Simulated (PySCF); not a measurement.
# Geometry relaxation of GaN2H3

System: GaN2H3.
Method: PBE0-D3(BJ)/def2-TZVPD geometry optimisation, gas phase (PySCF 2.14.0).

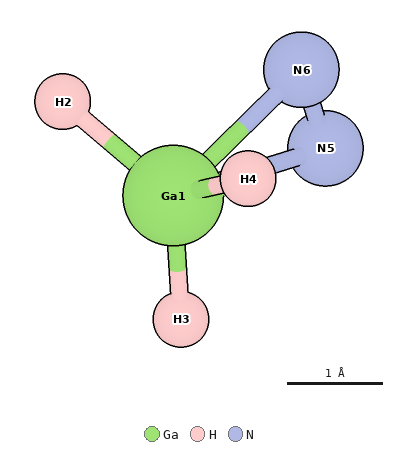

Figure 1. The structure as given in the input (ball-and-stick view, seen at a tilt; atoms are numbered from 1 in the order of the input). Sticks mark near contacts. Bond lengths as drawn: Ga–H 1.49 to 1.56 Å, Ga–N 2.10 to 2.33 Å and N–N 1.11 Å.

### Input file
```
{"job": {"xc": "PBE0", "basis": "def2-TZVPD", "d3": "d3bj", "grid": 3, "kind": "geom", "shake": 0.01}, "charge": 0, "multiplicity": 1, "parts": [{"atoms": "0-3", "charge": 0, "multiplicity": 1}, {"atoms": "4-5", "charge": 0, "multiplicity": 1}]}
Ga     0.234076     0.079731    -0.261617
H     -0.438442     0.180602    -1.669759
H      1.366172    -0.874680    -0.059774
H     -0.509460     0.635724     0.970954
N      2.063212     1.517596    -0.441753
N      1.059935     1.991029    -0.553587
```

The first line tells a small driver script what to run in PySCF; the rest is the geometry in Å.

Machine: 1 CPU thread, shared host.

Run as:
```bash
OMP_NUM_THREADS=1 python <driver script> task.json out
```

### Log
```
step   0  E = -2035.78296636  max force = 0.054994
step   1  E = -2035.79660783  max force = 0.024720
step   2  E = -2035.80282194  max force = 0.014989
step   3  E = -2035.80814109  max force = 0.006169
step   4  E = -2035.81027640  max force = 0.003135
step   5  E = -2035.81140147  max force = 0.002459
step   6  E = -2035.81200299  max force = 0.003060
step   7  E = -2035.81225679  max force = 0.002947
step   8  E = -2035.81237193  max force = 0.002659
step   9  E = -2035.81250406  max force = 0.002261
step  10  E = -2035.81278259  max force = 0.001564
step  11  E = -2035.81348005  max force = 0.003636
step  12  E = -2035.80865676  max force = 0.103510
step  13  E = -2035.81519574  max force = 0.004144
step  14  E = -2035.81583967  max force = 0.001799
step  15  E = -2035.81603114  max force = 0.002226
step  16  E = -2035.81603603  max force = 0.002948
step  17  E = -2035.81618679  max force = 0.001853
step  18  E = -2035.81619099  max force = 0.001074
step  19  E = -2035.81621594  max force = 0.000352
step  20  E = -2035.81622155  max force = 0.000240
optimisation converged
```

### Trajectory as extended XYZ (Å, eV, eV/Å), 21 frames, from step=0 to step=20
```
6
Properties=species:S:1:pos:R:3:forces:R:3 step=0 energy=-55396.47615
Ga    0.2341    0.0797   -0.2616   -2.1146  -1.2208  -0.1173
H    -0.4384    0.1806   -1.6698   -0.0196  -0.0671  -0.1047
H     1.3662   -0.8747   -0.0598    0.9381  -0.8112   0.1612
H    -0.5095    0.6357    0.9709   -0.1944   0.0708   0.3676
N     2.0632    1.5176   -0.4417   -1.4374   1.5795  -0.3140
N     1.0599    1.9910   -0.5536    2.8279   0.4487   0.0072
6
Properties=species:S:1:pos:R:3:forces:R:3 step=1 energy=-55396.84735
Ga    0.1930    0.0271   -0.2552   -1.2712  -0.9094  -0.0028
H    -0.4636    0.1482   -1.6765    0.0231  -0.0101  -0.0040
H     1.3391   -0.9719   -0.0464    0.4729  -0.2484   0.0544
H    -0.5440    0.6069    0.9921   -0.0519   0.0366   0.1217
N     2.1457    1.6947   -0.4700    0.1996   0.3457  -0.0522
N     1.1053    2.0249   -0.5596    0.6274   0.7856  -0.1172
6
Properties=species:S:1:pos:R:3:forces:R:3 step=2 energy=-55397.01645
Ga    0.1477   -0.0107   -0.2514   -0.7094  -0.7481   0.1039
H    -0.4972    0.1206   -1.6766    0.0358   0.0223   0.0021
H     1.3330   -1.0123   -0.0409    0.1191   0.0704  -0.0081
H    -0.5858    0.5789    1.0049    0.0335   0.0174  -0.0053
N     2.2155    1.7816   -0.4842   -0.2498   0.3409  -0.0656
N     1.1622    2.0719   -0.5673    0.7708   0.2971  -0.0269
6
Properties=species:S:1:pos:R:3:forces:R:3 step=3 energy=-55397.16119
Ga    0.0654   -0.0896   -0.2441   -0.1714  -0.3172   0.0990
H    -0.5481    0.0863   -1.6755   -0.0070  -0.0208  -0.0033
H     1.3223   -1.0209   -0.0332   -0.0760   0.1033  -0.0412
H    -0.6345    0.5365    1.0137   -0.0105  -0.0191  -0.0207
N     2.3189    1.9019   -0.5029    0.1000   0.1576  -0.0230
N     1.2516    2.1159   -0.5736    0.1649   0.0961  -0.0108
6
Properties=species:S:1:pos:R:3:forces:R:3 step=4 energy=-55397.21930
Ga    0.0017   -0.1457   -0.2320   -0.0103  -0.0521   0.0258
H    -0.5940    0.0358   -1.6692   -0.0505  -0.0212  -0.0036
H     1.2961   -1.0199   -0.0417   -0.0429   0.0261  -0.0011
H    -0.6889    0.4918    1.0233   -0.0352  -0.0321  -0.0124
N     2.4201    2.0169   -0.5196    0.1612   0.1190  -0.0148
N     1.3405    2.1511   -0.5764   -0.0223  -0.0398   0.0062
6
Properties=species:S:1:pos:R:3:forces:R:3 step=5 energy=-55397.24991
Ga   -0.0505   -0.1933   -0.2267    0.0016   0.0782  -0.0217
H    -0.6613   -0.0150   -1.6596   -0.0244  -0.0313   0.0079
H     1.2702   -1.0195   -0.0380    0.0005  -0.0135  -0.0061
H    -0.7525    0.4335    1.0256   -0.0401  -0.0189   0.0149
N     2.5286    2.1432   -0.5380    0.0964   0.1120  -0.0159
N     1.4410    2.1811   -0.5790   -0.0339  -0.1264   0.0208
6
Properties=species:S:1:pos:R:3:forces:R:3 step=6 energy=-55397.26628
Ga   -0.0998   -0.2310   -0.2203   -0.0115   0.1118  -0.0165
H    -0.7267   -0.0717   -1.6485   -0.0122  -0.0186  -0.0024
H     1.2438   -1.0190   -0.0415    0.0186  -0.0137   0.0045
H    -0.8230    0.3762    1.0318   -0.0079  -0.0189   0.0031
N     2.6339    2.2733   -0.5575    0.0370   0.0968  -0.0155
N     1.5474    2.2021   -0.5795   -0.0239  -0.1573   0.0268
6
Properties=species:S:1:pos:R:3:forces:R:3 step=7 energy=-55397.27318
Ga   -0.1381   -0.2563   -0.2165   -0.0041   0.0942  -0.0240
H    -0.7796   -0.1152   -1.6409    0.0046  -0.0094  -0.0008
H     1.2241   -1.0148   -0.0430    0.0085  -0.0007   0.0041
H    -0.8773    0.3308    1.0359    0.0067  -0.0081   0.0076
N     2.7111    2.3776   -0.5733   -0.0089   0.0756  -0.0135
N     1.6353    2.2079   -0.5778   -0.0069  -0.1515   0.0266
6
Properties=species:S:1:pos:R:3:forces:R:3 step=8 energy=-55397.27632
Ga   -0.1614   -0.2688   -0.2147    0.0102   0.0749  -0.0217
H    -0.8092   -0.1409   -1.6377    0.0079  -0.0003  -0.0009
H     1.2116   -1.0100   -0.0447    0.0005   0.0055   0.0049
H    -0.9078    0.3053    1.0396    0.0126  -0.0009   0.0045
N     2.7521    2.4432   -0.5833   -0.0354   0.0575  -0.0111
N     1.6902    2.2012   -0.5748    0.0042  -0.1367   0.0241
6
Properties=species:S:1:pos:R:3:forces:R:3 step=9 energy=-55397.27991
Ga   -0.1788   -0.2753   -0.2148    0.0321   0.0535  -0.0143
H    -0.8304   -0.1585   -1.6370    0.0088   0.0092   0.0001
H     1.2012   -1.0051   -0.0453   -0.0072   0.0080   0.0016
H    -0.9280    0.2881    1.0427    0.0112   0.0089   0.0000
N     2.7761    2.5008   -0.5918   -0.0542   0.0368  -0.0080
N     1.7354    2.1801   -0.5693    0.0094  -0.1163   0.0205
6
Properties=species:S:1:pos:R:3:forces:R:3 step=10 energy=-55397.28749
Ga   -0.1893   -0.2714   -0.2180    0.0749   0.0181   0.0063
H    -0.8412   -0.1654   -1.6405    0.0053   0.0258   0.0011
H     1.1910   -1.0017   -0.0447   -0.0181   0.0068  -0.0063
H    -0.9350    0.2832    1.0455    0.0028   0.0259  -0.0120
N     2.7726    2.5631   -0.6007   -0.0765   0.0038  -0.0040
N     1.7775    2.1222   -0.5571    0.0116  -0.0804   0.0150
6
Properties=species:S:1:pos:R:3:forces:R:3 step=11 energy=-55397.30647
Ga   -0.1669   -0.2299   -0.2304    0.1870  -0.0734   0.0635
H    -0.8085   -0.1291   -1.6567   -0.0034   0.0670   0.0016
H     1.1864   -1.0098   -0.0397   -0.0501  -0.0143  -0.0258
H    -0.8894    0.3272    1.0456   -0.0201   0.0693  -0.0422
N     2.6519    2.6240   -0.6095   -0.0921  -0.0860   0.0129
N     1.8020    1.9476   -0.5248   -0.0212   0.0374  -0.0100
6
Properties=species:S:1:pos:R:3:forces:R:3 step=12 energy=-55397.17522
Ga   -0.0629   -0.1267   -0.2543    0.4192  -0.3179   0.1846
H    -0.6702    0.0012   -1.6919   -0.0088   0.1075   0.0113
H     1.1981   -1.0631   -0.0255   -0.2345  -0.0102  -0.0635
H    -0.7302    0.4718    1.0348   -0.0404   0.1018  -0.0970
N     2.3458    2.5843   -0.6019   -3.5539  -5.2039   0.7170
N     1.6949    1.6625   -0.4767    3.4184   5.3227  -0.7524
6
Properties=species:S:1:pos:R:3:forces:R:3 step=13 energy=-55397.35316
Ga   -0.0566   -0.1244   -0.2483    0.2081  -0.2131   0.1146
H    -0.6818   -0.0175   -1.6800   -0.0046   0.1162  -0.0032
H     1.2046   -1.0425   -0.0332   -0.0508  -0.0341  -0.0304
H    -0.7530    0.4488    1.0350   -0.0233   0.1135  -0.0681
N     2.4103    2.5297   -0.5936   -0.1016  -0.1665   0.0235
N     1.6591    1.7464   -0.4964   -0.0278   0.1840  -0.0364
6
Properties=species:S:1:pos:R:3:forces:R:3 step=14 energy=-55397.37068
Ga   -0.0038   -0.1113   -0.2498    0.0925  -0.0488   0.0824
H    -0.6158    0.0469   -1.6832   -0.0356   0.0092   0.0112
H     1.2290   -1.0638   -0.0231   -0.0327  -0.0104  -0.0475
H    -0.6834    0.5049    1.0223   -0.0733   0.0224  -0.0374
N     2.3546    2.4253   -0.5782   -0.0336   0.0488  -0.0074
N     1.5120    1.7404   -0.5028    0.0827  -0.0212  -0.0014
6
Properties=species:S:1:pos:R:3:forces:R:3 step=15 energy=-55397.37589
Ga   -0.0135   -0.1292   -0.2438    0.1145  -0.0104   0.0581
H    -0.6278    0.0398   -1.6757   -0.0163   0.0108   0.0043
H     1.2205   -1.0787   -0.0243   -0.0397  -0.0370  -0.0289
H    -0.7012    0.4973    1.0197   -0.0380   0.0217  -0.0296
N     2.3548    2.4731   -0.5851    0.0117   0.0337  -0.0081
N     1.5636    1.7306   -0.5019   -0.0322  -0.0188   0.0043
6
Properties=species:S:1:pos:R:3:forces:R:3 step=16 energy=-55397.37602
Ga    0.0212   -0.1084   -0.2388   -0.0146  -0.1516   0.0356
H    -0.6015    0.0508   -1.6689    0.0051   0.0551  -0.0118
H     1.2043   -1.1192   -0.0295   -0.0016  -0.0189   0.0088
H    -0.6872    0.5161    1.0152    0.0213   0.0448  -0.0244
N     2.2904    2.4971   -0.5900    0.0821   0.0603  -0.0127
N     1.5787    1.6802   -0.4937   -0.0922   0.0103   0.0046
6
Properties=species:S:1:pos:R:3:forces:R:3 step=17 energy=-55397.38012
Ga    0.0160   -0.1373   -0.2333   -0.0319  -0.0206   0.0004
H    -0.6057    0.0500   -1.6619    0.0170   0.0128  -0.0083
H     1.2023   -1.1428   -0.0254    0.0028  -0.0098   0.0078
H    -0.6926    0.5107    1.0088    0.0260   0.0086  -0.0005
N     2.3121    2.5091   -0.5943   -0.0831  -0.0862   0.0051
N     1.5782    1.7103   -0.4968    0.0692   0.0953  -0.0044
6
Properties=species:S:1:pos:R:3:forces:R:3 step=18 energy=-55397.38024
Ga    0.0167   -0.1482   -0.2339    0.0237   0.0509  -0.0035
H    -0.5911    0.0651   -1.6653    0.0020  -0.0236   0.0011
H     1.2017   -1.1545   -0.0206   -0.0239  -0.0295  -0.0009
H    -0.6734    0.5235    1.0055   -0.0072  -0.0208   0.0096
N     2.2866    2.5098   -0.5974    0.0490   0.0552  -0.0080
N     1.5727    1.6957   -0.4909   -0.0436  -0.0321   0.0018
6
Properties=species:S:1:pos:R:3:forces:R:3 step=19 energy=-55397.38092
Ga    0.0198   -0.1475   -0.2316   -0.0127   0.0181  -0.0113
H    -0.5902    0.0583   -1.6633    0.0076  -0.0049   0.0000
H     1.1949   -1.1657   -0.0220   -0.0037  -0.0102   0.0072
H    -0.6768    0.5183    1.0073    0.0081  -0.0096   0.0069
N     2.2920    2.5162   -0.5995    0.0040   0.0104  -0.0026
N     1.5753    1.7043   -0.4916   -0.0032  -0.0038  -0.0003
6
Properties=species:S:1:pos:R:3:forces:R:3 step=20 energy=-55397.38107
Ga    0.0213   -0.1488   -0.2310   -0.0124   0.0045  -0.0103
H    -0.5859    0.0580   -1.6637    0.0063   0.0000   0.0007
H     1.1895   -1.1749   -0.0202   -0.0001  -0.0033   0.0058
H    -0.6735    0.5169    1.0088    0.0062  -0.0037   0.0057
N     2.2874    2.5218   -0.6015   -0.0100  -0.0082   0.0002
N     1.5778    1.7039   -0.4912    0.0101   0.0107  -0.0021
```

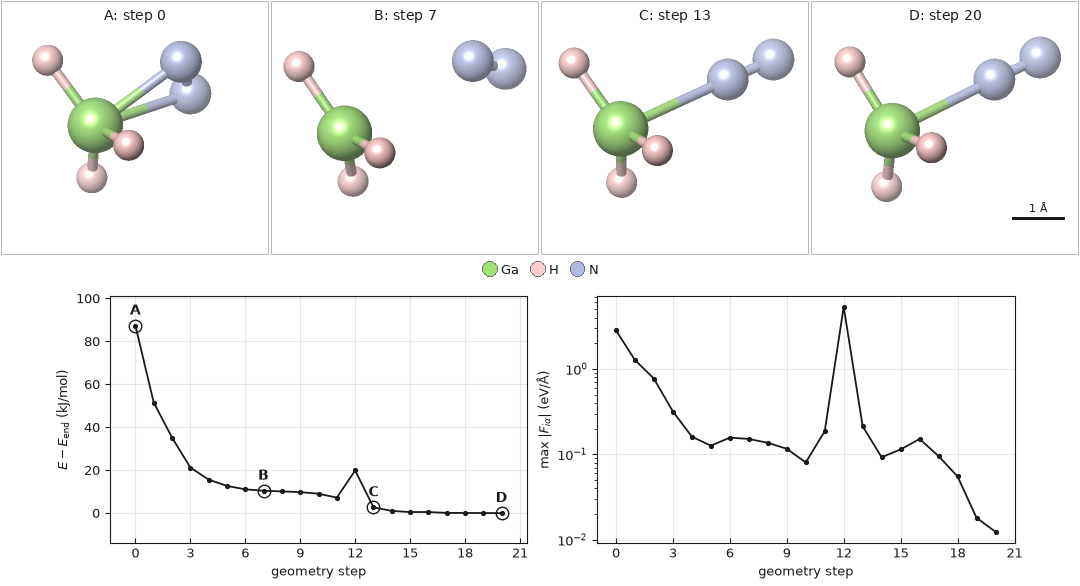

Figure 2. Frames of the relaxation (ball-and-stick view, seen at a tilt) above the curves, on which the letters mark them (steps are counted from 0).

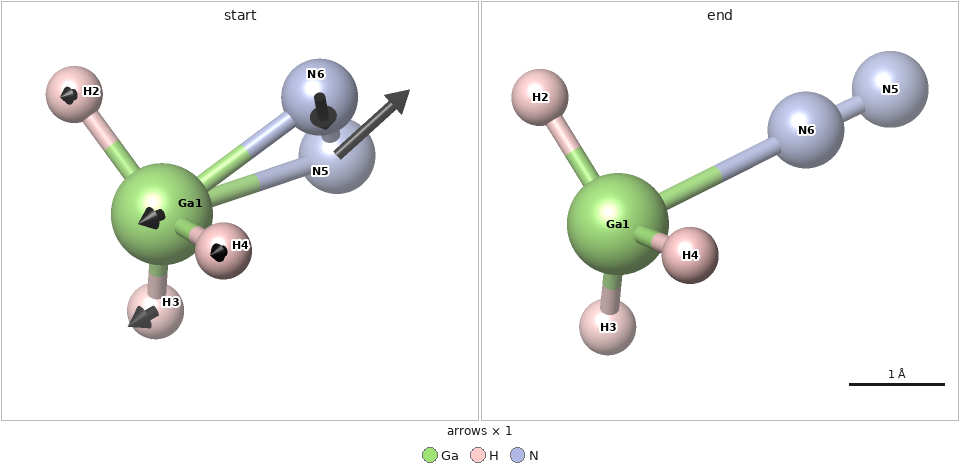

Figure 3. Before (left) and after (right) the relaxation, at one scale (ball-and-stick view, seen at a tilt). The black arrows give the displacements, at true length. N5 moves most after the best rigid fit: 1.04 Å. Largest moves by element: N 1.04 Å, H 0.36 Å, Ga 0.31 Å. Distances before and after: Ga1–N5 2.334 → 3.522 Å, Ga1–N6 2.102 → 2.434 Å, Ga1–H3 1.494 → 1.569 Å, N5–N6 1.115 → 1.088 Å. Among the angles that change: Ga1–N6–N5 87.3° → 179.0°, H3–Ga1–N6 107.6° → 92.1°, H4–Ga1–N6 88.4° → 92.6°. Over 20 geometry steps the energy falls by 87.3 kJ/mol. The largest force component goes from 2.8 to 0.012 eV/Å. (Atoms are counted from 1 in the order of the input.)

### Results in brief

- outcome: converged
- total energy: −2035.816222 hartree
- dipole moment: 1.22 D
- point group: C3v
- wall time: 5 min
- peak memory: 0.6 GiB

Hardware: one thread of Arm Neoverse N1. The machine was shared with other jobs.
